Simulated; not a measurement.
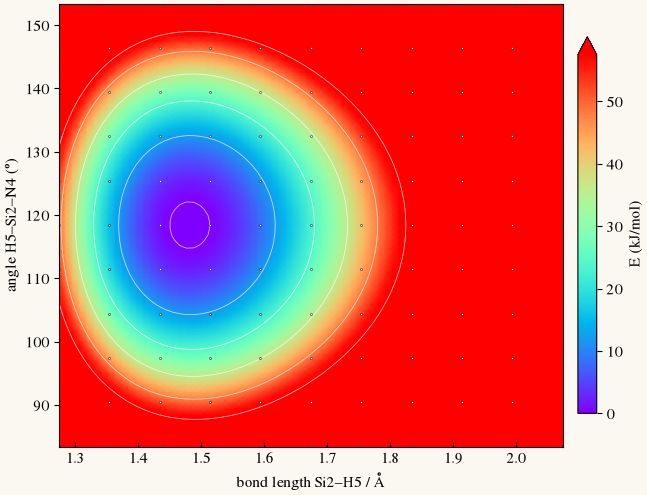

CH4ClNSi, SMILES Cl[SiH]1CN1. The first coordinate is: bond length Si2–H5; the second: angle H5–Si2–N4. Nothing is relaxed (all other coordinates rigid). The grid has 11 × 11 points. Points are written as (first, second). Energies: kJ/mol, counted from the lowest grid point. Computed with RKS PBE-D4/def2-TZVP.

Drawn: a smooth colour map with a few white contour lines, dots at the grid points, one colour for all values above the top of the scale. Between grid points the surface is interpolated.

Q: Where is the minimum, and how stiff is the well along each coordinate?

A: The interpolated minimum is at bond length Si2–H5 ≈ 1.481 Å, angle H5–Si2–N4 ≈ 118.4°. The curvatures there are about 18 eV/Å² and 4.4 eV/rad², with a cross term of about 0 eV/(Å·rad). Round the minimum the two coordinates are nearly uncoupled. (1 eV is 96.5 kJ/mol.)

Run time: the run behind this (8 atoms in its input) needed 8.6 min of wall time on one thread of Arm Neoverse V2. The host was shared with other jobs. The program was a development build.
